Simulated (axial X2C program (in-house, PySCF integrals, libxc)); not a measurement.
## RhSr: relativistic diatomic calculation

RhSr, single determinant with Ω = 5/2. Level asked for: PBE0, two-component X2C with atomic mean-field Coulomb and Gaunt terms, Rh dyall-cv3z, Sr dyall-cv3z (cores contracted) (axial X2C program (in-house, PySCF integrals, libxc)).

Input:
```
{"zs": [45, 38], "q": 0, "bas": ["dyall-cv3z", "dyall-cv3z"], "levels": ["PBE0", "HF", "PBEsol"], "cc": true, "r0": 3.1, "thr": -1.0, "nmax": 90, "npts": 10, "nst": 2, "ntry": 6}
```

The line is the task of a batch: nuclear charges, charge, bases, the levels to run, a first guess of the distance and further settings. This report covers PBE0 with spin-orbit coupling. The log is that of the reference distance 2.468 Å, started from orbitals converged before.

Hardware: 1 thread of AMD EPYC (Zen 3), 24 GiB of memory available, shared host.

Launched within a batch (the task file carries these settings):
```bash
python <driver script> task.json out
```

Log:
```
two-component X2C + atomic mean field  PBE0
basis functions 283  fitting functions 1354  grid points 5803
iter        total energy     max residual
   1      -7959.252194997     9.34e-05
   2      -7959.252195012     4.07e-05
   3      -7959.252195028     1.74e-05
   4      -7959.252195033     1.43e-05
converged
one-electron -11722.93991576  Coulomb 3646.08157583  exact exchange -60.35522181  xc functional -184.93378927  nuclear repulsion 366.65033658  atomic mean-field constant -3.75518060
```

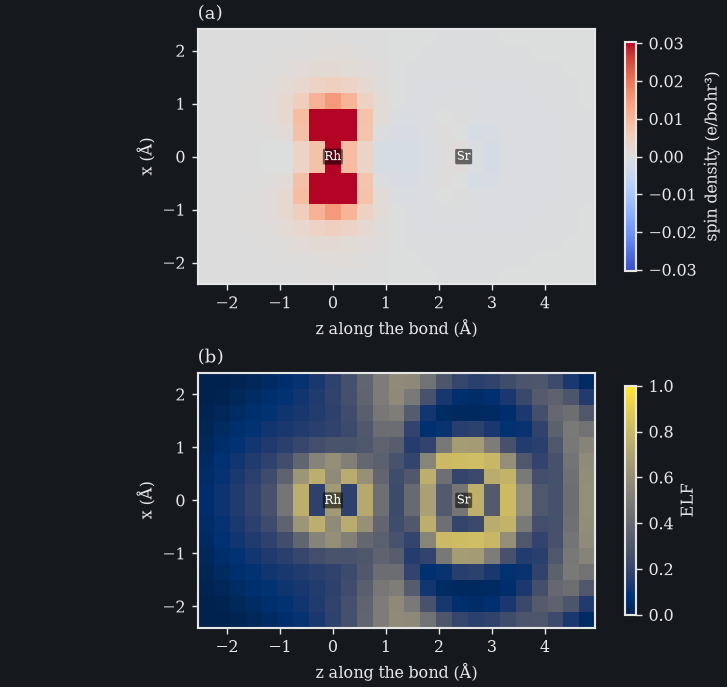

**Figure 1.** (a) spin density; (b) electron localisation function, in a plane that holds the axis, at 2.47 Å, on points 0.3 Å apart (one half computed, the other mirrored); the structure near the nuclei is finer than these points.

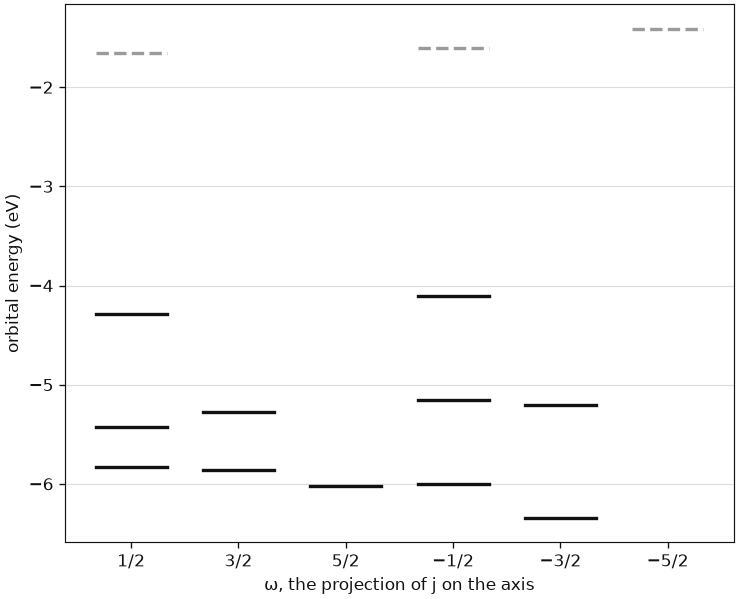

**Figure 2.** Orbital energies near the frontier at 2.47 Å, filled (solid) and empty (dashed). The highest filled spinor (−1/2; 55 % Sr s, 38 % Rh s) lies at −4.11 eV, the lowest empty one (1/2; 46 % Sr p, 21 % Sr s) at −1.66 eV.

Outcome:

```tsv
quantity	value
outcome	not converged in a step after the SCF shown
wall time	18 s
peak memory	0.79 GiB
```

Diagnosis:

The SCF whose log is shown converged, but a later step did not. The run therefore gave no full result.
